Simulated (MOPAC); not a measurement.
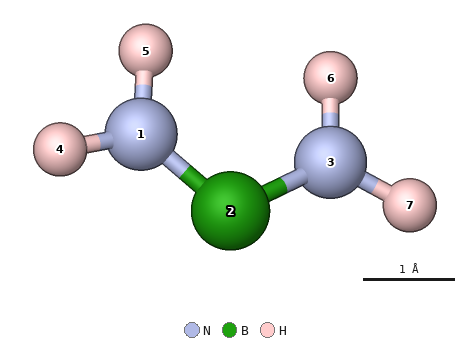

**Figure 1.** The structure as given in the input (ball-and-stick view, seen at a tilt; atoms are numbered from 1 in the order of the input). Bond lengths as drawn: B–N 1.30 to 1.40 Å and H–N 1.00 to 1.01 Å.

# Grid calculation, with input and output: BN₂H₄ (part 1 of 2)

The run: grid calculation of BN₂H₄, multiplicity 2, SMILES N[B]N. Method and program: PM6-D3H4X, unrestricted, dispersion D3H4X (MOPAC 23.2.5).

The geometry comes from this level: GFN2-xTB.

### The program's output
```
MOPAC v23.2.5
PM6-D3H4X CALCULATION RESULTS

 *  PM6-D3H4   - CORRECT DISPERSION AND HYDROGEN BOND TERMS USING THE D3H4 METHOD
 *  STEP1      - FIRST STEP-SIZE IN GRID =   0.10
 *  STEP2      - SECOND STEP-SIZE IN GRID =  10.00
 *  POINT1     - NUMBER OF ROWS IN GRID =  4
 *  POINT2     - NUMBER OF COLUMNS IN GRID =  5
 *  THREADS=1  - MULTI-THREADING NOT USED
 *  GNORM      - EXIT WHEN GRADIENT NORM DROPS BELOW 1.000
 *  AUX        - OUTPUT AUXILIARY INFORMATION
PM6-D3H4X GNORM=1 STEP2=10 POINT1=4 POINT2=5 STEP1=0.1 AUX(PRECISION=6) T=10M THREADS=1
 BH4N2 charge 0

  ATOM    CHEMICAL      BOND LENGTH      BOND ANGLE     TWIST ANGLE
 NUMBER    SYMBOL       (ANGSTROMS)      (DEGREES)       (DEGREES)
   (I)                     NA:I           NB:NA:I       NC:NB:NA:I       NA    NB    NC
     1       N          0.00000000       0.0000000       0.0000000        0     0     0
     2       B          1.29900000  +    0.0000000       0.0000000        1     0     0
     3       N          1.39951900  *  110.9100000  +    0.0000000        2     1     0
     4       H          1.00409100  *  124.9093000  *  179.9785400  *     1     2     3
     5       H          1.01391500  *  112.0407300  * -179.9804100  *     1     4     2
     6       H          1.01395600  *  123.0223500  *   -0.0323300  *     3     2     1
     7       H          1.00408700  *  112.0368300  *  179.9927400  *     3     6     2

          CARTESIAN COORDINATES

    NO.       ATOM           X           Y           Z

     1         N          0.0000      0.0000      0.0000
     2         B          1.2990      0.0000      0.0000
     3         N          1.7985      1.3073      0.0000
     4         H         -0.5746     -0.8234     -0.0003
     5         H         -0.5530      0.8499      0.0006
     6         H          1.2015      2.1270     -0.0005
     7         H          2.7726      1.5508      0.0003

           Empirical Formula: H4 N2 B  =     7 atoms

      MOLECULAR POINT GROUP   :   C2v

          UHF CALCULATION, NO. OF ALPHA ELECTRONS =    9
                           NO. OF BETA  ELECTRONS =    8

          DIAGONAL MATRIX USED AS START HESSIAN

 CYCLE:     1 TIME:   0.008 TIME LEFT: 10.00M  GRAD.:    56.327 HEAT:  26.89606
 CYCLE:     2 TIME:   0.000 TIME LEFT: 10.00M  GRAD.:    11.241 HEAT:  25.06859
 CYCLE:     3 TIME:   0.004 TIME LEFT: 10.00M  GRAD.:     7.493 HEAT:  24.85077
 CYCLE:     4 TIME:   0.000 TIME LEFT: 10.00M  GRAD.:     4.341 HEAT:  24.69449
 CYCLE:     5 TIME:   0.004 TIME LEFT: 10.00M  GRAD.:     3.014 HEAT:  24.66821
 CYCLE:     6 TIME:   0.000 TIME LEFT: 10.00M  GRAD.:     2.347 HEAT:  24.64108
 CYCLE:     7 TIME:   0.000 TIME LEFT: 10.00M  GRAD.:     1.811 HEAT:  24.63133
 CYCLE:     8 TIME:   0.004 TIME LEFT: 10.00M  GRAD.:     0.437 HEAT:  24.62797

     GRADIENT =  0.43679 IS LESS THAN CUTOFF =  1.00000

 :         1.29900       110.91000            24.627971         1   19
 RESTART FILE WRITTEN,      TIME LEFT: 10.00M  GRAD.:    20.770 HEAT:  16.87842
 RESTART FILE WRITTEN,      TIME LEFT: 10.00M  GRAD.:     3.838 HEAT:  16.61022
 RESTART FILE WRITTEN,      TIME LEFT: 10.00M  GRAD.:     0.572 HEAT:  16.59843

     GRADIENT =  0.57246 IS LESS THAN CUTOFF =  1.00000

 :         1.29900       120.91000            16.598424         2   18
 RESTART FILE WRITTEN,      TIME LEFT: 10.00M  GRAD.:    15.197 HEAT:  12.91638
 RESTART FILE WRITTEN,      TIME LEFT: 10.00M  GRAD.:     1.915 HEAT:  12.74875
 RESTART FILE WRITTEN,      TIME LEFT: 10.00M  GRAD.:     1.507 HEAT:  12.74225
 RESTART FILE WRITTEN,      TIME LEFT: 10.00M  GRAD.:     0.902 HEAT:  12.73397

     GRADIENT =  0.90227 IS LESS THAN CUTOFF =  1.00000

 :         1.29900       130.91000            12.733965         3   17
 RESTART FILE WRITTEN,      TIME LEFT: 10.00M  GRAD.:    11.831 HEAT:  12.03017
 RESTART FILE WRITTEN,      TIME LEFT: 10.00M  GRAD.:     1.044 HEAT:  11.88380
 RESTART FILE WRITTEN,      TIME LEFT: 10.00M  GRAD.:     0.551 HEAT:  11.88141

     GRADIENT =  0.55067 IS LESS THAN CUTOFF =  1.00000

 :         1.29900       140.91000            11.881412         4   16
 RESTART FILE WRITTEN,      TIME LEFT: 10.00M  GRAD.:    10.117 HEAT:  13.47854
 RESTART FILE WRITTEN,      TIME LEFT: 10.00M  GRAD.:     1.311 HEAT:  13.36014
 RESTART FILE WRITTEN,      TIME LEFT: 10.00M  GRAD.:     0.306 HEAT:  13.35673

     GRADIENT =  0.30589 IS LESS THAN CUTOFF =  1.00000

 :         1.29900       150.91000            13.356727         5   15
 RESTART FILE WRITTEN,      TIME LEFT: 10.00M  GRAD.:    10.960 HEAT:  8.984887
 RESTART FILE WRITTEN,      TIME LEFT: 10.00M  GRAD.:     3.771 HEAT:  8.868928
 RESTART FILE WRITTEN,      TIME LEFT: 10.00M  GRAD.:     2.355 HEAT:  8.841868
 RESTART FILE WRITTEN,      TIME LEFT: 10.00M  GRAD.:     1.801 HEAT:  8.830851
 RESTART FILE WRITTEN,      TIME LEFT: 10.00M  GRAD.:     0.720 HEAT:  8.826012

     GRADIENT =  0.72038 IS LESS THAN CUTOFF =  1.00000

 :         1.39900       150.91000             8.826011         6   14
 RESTART FILE WRITTEN,      TIME LEFT: 10.00M  GRAD.:     9.692 HEAT:  6.653220
 RESTART FILE WRITTEN,      TIME LEFT: 10.00M  GRAD.:     1.059 HEAT:  6.529199
 RESTART FILE WRITTEN,      TIME LEFT: 10.00M  GRAD.:     0.192 HEAT:  6.527950

     GRADIENT =  0.19195 IS LESS THAN CUTOFF =  1.00000

 :         1.39900       140.91000             6.527949         7   13
 RESTART FILE WRITTEN,      TIME LEFT: 10.00M  GRAD.:    10.920 HEAT:  6.543059
 RESTART FILE WRITTEN,      TIME LEFT: 10.00M  GRAD.:     1.111 HEAT:  6.416049
 RESTART FILE WRITTEN,      TIME LEFT: 10.00M  GRAD.:     0.231 HEAT:  6.413361

     GRADIENT =  0.23133 IS LESS THAN CUTOFF =  1.00000

 :         1.39900       130.91000             6.413361         8   12
 RESTART FILE WRITTEN,      TIME LEFT: 10.00M  GRAD.:    13.292 HEAT:  9.259773
 RESTART FILE WRITTEN,      TIME LEFT: 10.00M  GRAD.:     0.881 HEAT:  9.117281

     GRADIENT =  0.88148 IS LESS THAN CUTOFF =  1.00000

 :         1.39900       120.91000             9.117258         9   11
 RESTART FILE WRITTEN,      TIME LEFT: 10.00M  GRAD.:    18.854 HEAT:  15.93934
 RESTART FILE WRITTEN,      TIME LEFT: 10.00M  GRAD.:     1.253 HEAT:  15.71884
 RESTART FILE WRITTEN,      TIME LEFT: 10.00M  GRAD.:     0.226 HEAT:  15.71783

     GRADIENT =  0.22565 IS LESS THAN CUTOFF =  1.00000

 :         1.39900       110.91000            15.717827        10   10
 RESTART FILE WRITTEN,      TIME LEFT: 10.00M  GRAD.:    15.042 HEAT:  17.05869
 RESTART FILE WRITTEN,      TIME LEFT: 10.00M  GRAD.:     1.803 HEAT:  16.87042
 RESTART FILE WRITTEN,      TIME LEFT: 10.00M  GRAD.:     0.377 HEAT:  16.86604

     GRADIENT =  0.37707 IS LESS THAN CUTOFF =  1.00000

 :         1.49900       110.91000            16.866042        11    9
 RESTART FILE WRITTEN,      TIME LEFT: 10.00M  GRAD.:    14.098 HEAT:  11.74284
 RESTART FILE WRITTEN,      TIME LEFT: 10.00M  GRAD.:     1.078 HEAT:  11.60039
 RESTART FILE WRITTEN,      TIME LEFT: 10.00M  GRAD.:     0.200 HEAT:  11.59951

     GRADIENT =  0.20012 IS LESS THAN CUTOFF =  1.00000

 :         1.49900       120.91000            11.599507        12    8
 RESTART FILE WRITTEN,      TIME LEFT: 10.00M  GRAD.:    10.809 HEAT:  10.01113
 RESTART FILE WRITTEN,      TIME LEFT: 10.00M  GRAD.:     1.185 HEAT:  9.896009
 RESTART FILE WRITTEN,      TIME LEFT: 10.00M  GRAD.:     0.159 HEAT:  9.894490

     GRADIENT =  0.15851 IS LESS THAN CUTOFF =  1.00000

 :         1.49900       130.91000             9.894489        13    7
 RESTART FILE WRITTEN,      TIME LEFT: 10.00M  GRAD.:     9.026 HEAT:  10.89188
 RESTART FILE WRITTEN,      TIME LEFT: 10.00M  GRAD.:     0.997 HEAT:  10.78021

     GRADIENT =  0.99690 IS LESS THAN CUTOFF =  1.00000

 :         1.49900       140.91000            10.780158        14    6
 RESTART FILE WRITTEN,      TIME LEFT: 10.00M  GRAD.:     8.825 HEAT:  13.82807
 RESTART FILE WRITTEN,      TIME LEFT: 10.00M  GRAD.:     0.334 HEAT:  13.68304

     GRADIENT =  0.33391 IS LESS THAN CUTOFF =  1.00000

 :         1.49900       150.91000            13.683024        15    5
 RESTART FILE WRITTEN,      TIME LEFT: 10.00M  GRAD.:     5.149 HEAT:  24.25854
 RESTART FILE WRITTEN,      TIME LEFT: 10.00M  GRAD.:     0.831 HEAT:  24.21521

     GRADIENT =  0.83068 IS LESS THAN CUTOFF =  1.00000

 :         1.59900       150.91000            24.215185        16    4
 RESTART FILE WRITTEN,      TIME LEFT: 10.00M  GRAD.:     6.825 HEAT:  21.01820
 RESTART FILE WRITTEN,      TIME LEFT: 10.00M  GRAD.:     0.329 HEAT:  20.90612

     GRADIENT =  0.32860 IS LESS THAN CUTOFF =  1.00000

 :         1.59900       140.91000            20.906068        17    3
 RESTART FILE WRITTEN,      TIME LEFT: 10.00M  GRAD.:     7.932 HEAT:  19.55240
 RESTART FILE WRITTEN,      TIME LEFT: 10.00M  GRAD.:     0.223 HEAT:  19.44098

     GRADIENT =  0.22310 IS LESS THAN CUTOFF =  1.00000

 :         1.59900       130.91000            19.440922        18    2
 RESTART FILE WRITTEN,      TIME LEFT: 10.00M  GRAD.:     8.936 HEAT:  20.41285
 RESTART FILE WRITTEN,      TIME LEFT: 10.00M  GRAD.:     0.280 HEAT:  20.31875

     GRADIENT =  0.27956 IS LESS THAN CUTOFF =  1.00000

 :         1.59900       120.91000            20.318702        19    1
 RESTART FILE WRITTEN,      TIME LEFT: 10.00M  GRAD.:    11.595 HEAT:  24.49501
 RESTART FILE WRITTEN,      TIME LEFT: 10.00M  GRAD.:     0.404 HEAT:  24.39286

     GRADIENT =  0.40401 IS LESS THAN CUTOFF =  1.00000

 :         1.59900       110.91000            24.392840        20    0

       FIRST VARIABLE   SECOND VARIABLE FUNCTION
 :         1.29900       110.91000       24.627971
 PM6-D3H4X GNORM=1 STEP2=10 POINT1=4 POINT2=5 STEP1=0.1 AUX(PRECISION=6) T=10M THREADS=1
 BH4N2 charge 0

  N     0.00000000 +0    0.0000000 +0    0.0000000 +0     0     0     0
  B     1.29900000 -1    0.0000000 +0    0.0000000 +0     1     0     0
  N     1.45757854 +1  110.9100000 -1    0.0000000 +0     2     1     0
  H     1.01565431 +1  120.8563603 +1  179.9793728 +1     1     2     3
  H     1.01815046 +1  113.9938654 +1 -179.9780772 +1     1     4     2
  H     1.00498784 +1  123.1896711 +1   -0.0540068 +1     3     2     1
  H     1.00423628 +1  117.1213108 +1  179.9771823 +1     3     6     2

       FIRST VARIABLE   SECOND VARIABLE FUNCTION
 :         1.29900       120.91000       16.598424
 PM6-D3H4X GNORM=1 STEP2=10 POINT1=4 POINT2=5 STEP1=0.1 AUX(PRECISION=6) T=10M THREADS=1
 BH4N2 charge 0

  N     0.00000000 +0    0.0000000 +0    0.0000000 +0     0     0     0
  B     1.29900000 -1    0.0000000 +0    0.0000000 +0     1     0     0
  N     1.43429113 +1  120.9100000 -1    0.0000000 +0     2     1     0
  H     1.01417962 +1  120.1386102 +1  179.9806240 +1     1     2     3
  H     1.01713611 +1  114.7827739 +1 -179.9795537 +1     1     4     2
  H     1.00444430 +1  123.0214382 +1   -0.0527809 +1     3     2     1
  H     1.00361587 +1  118.1168758 +1  179.9777452 +1     3     6     2

       FIRST VARIABLE   SECOND VARIABLE FUNCTION
 :         1.29900       130.91000       12.733965
 PM6-D3H4X GNORM=1 STEP2=10 POINT1=4 POINT2=5 STEP1=0.1 AUX(PRECISION=6) T=10M THREADS=1
 BH4N2 charge 0

  N     0.00000000 +0    0.0000000 +0    0.0000000 +0     0     0     0
  B     1.29900000 -1    0.0000000 +0    0.0000000 +0     1     0     0
  N     1.41825498 +1  130.9100000 -1    0.0000000 +0     2     1     0
  H     1.01395724 +1  118.4827685 +1  179.9796496 +1     1     2     3
  H     1.01654739 +1  115.3242075 +1 -179.9811923 +1     1     4     2
  H     1.00480171 +1  123.6963737 +1   -0.0580310 +1     3     2     1
  H     1.00377341 +1  118.8139036 +1  179.9717276 +1     3     6     2

       FIRST VARIABLE   SECOND VARIABLE FUNCTION
 :         1.29900       140.91000       11.881412
 PM6-D3H4X GNORM=1 STEP2=10 POINT1=4 POINT2=5 STEP1=0.1 AUX(PRECISION=6) T=10M THREADS=1
 BH4N2 charge 0

  N     0.00000000 +0    0.0000000 +0    0.0000000 +0     0     0     0
  B     1.29900000 -1    0.0000000 +0    0.0000000 +0     1     0     0
  N     1.40636778 +1  140.9100000 -1    0.0000000 +0     2     1     0
  H     1.01535793 +1  116.4168107 +1  179.9757439 +1     1     2     3
  H     1.01503941 +1  115.8501845 +1 -179.9829614 +1     1     4     2
  H     1.00492477 +1  125.0374122 +1   -0.0698094 +1     3     2     1
  H     1.00489456 +1  118.7276831 +1  179.9605950 +1     3     6     2

       FIRST VARIABLE   SECOND VARIABLE FUNCTION
 :         1.29900       150.91000       13.356727
 PM6-D3H4X GNORM=1 STEP2=10 POINT1=4 POINT2=5 STEP1=0.1 AUX(PRECISION=6) T=10M THREADS=1
 BH4N2 charge 0

  N     0.00000000 +0    0.0000000 +0    0.0000000 +0     0     0     0
  B     1.29900000 -1    0.0000000 +0    0.0000000 +0     1     0     0
  N     1.39720484 +1  150.9100000 -1    0.0000000 +0     2     1     0
  H     1.01569282 +1  114.6307969 +1  179.9690896 +1     1     2     3
  H     1.01458154 +1  116.4684971 +1 -179.9845412 +1     1     4     2
  H     1.00490971 +1  126.5474701 +1   -0.0853122 +1     3     2     1
  H     1.00620456 +1  118.8795263 +1  179.9505393 +1     3     6     2

       FIRST VARIABLE   SECOND VARIABLE FUNCTION
 :         1.39900       110.91000       15.717827
 PM6-D3H4X GNORM=1 STEP2=10 POINT1=4 POINT2=5 STEP1=0.1 AUX(PRECISION=6) T=10M THREADS=1
 BH4N2 charge 0
```

The MOPAC run behind this (7 atoms in its input) took 0.18 s (wall time) on one thread of AMD EPYC 9R14 (Zen 4). Command: `mopac run.mop`. The host was shared with other jobs, which can slow a run.
